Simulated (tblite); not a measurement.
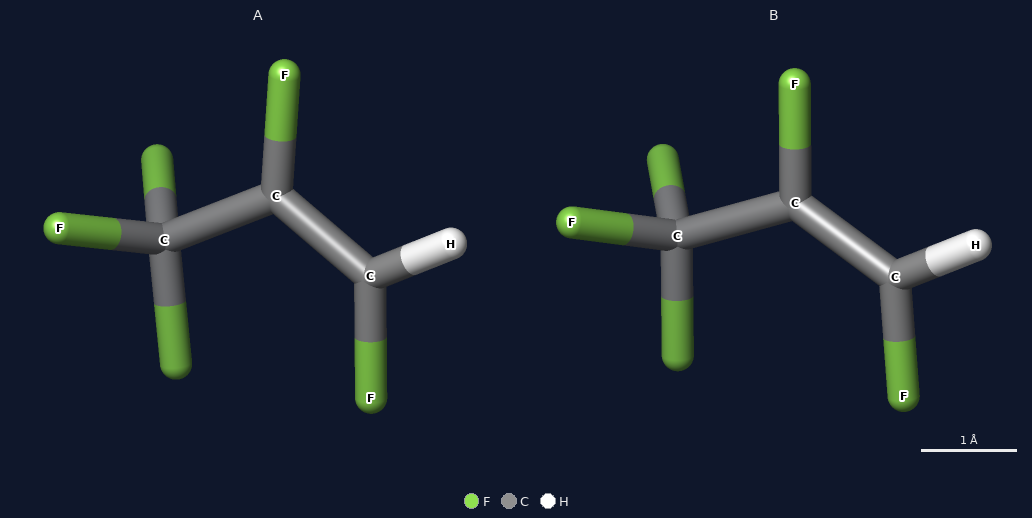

Two geometries of C3HF5, drawn at one scale. One is the start of a relaxation, the other its converged end. A stick model, seen at a tilt.

The calculation used tblite 0.8.0, GFN2-xTB geometry optimisation, gas phase. 

Q: Which of the two is the end point?

A: Structure B is the relaxed one. The atom that moves furthest after the best rigid fit is an F atom (0.20 Å). By element the largest moves are F 0.20 Å, C 0.10 Å, H 0.10 Å. Among the contacts that change: C–F 1.365 → 1.319 Å, C–F 1.375 → 1.338 Å, C–C 1.501 → 1.516 Å, C–C 1.313 → 1.328 Å. Bond angles that change, for instance: C–C–C 118.2° → 128.1°, F–C–C 122.1° → 112.8°, F–C–F 112.5° → 107.0°. After 24 geometry steps the energy has fallen by 12.0 kcal/mol. Cost: 0.08 s on 1 thread of Arm Neoverse V2, on a shared host.
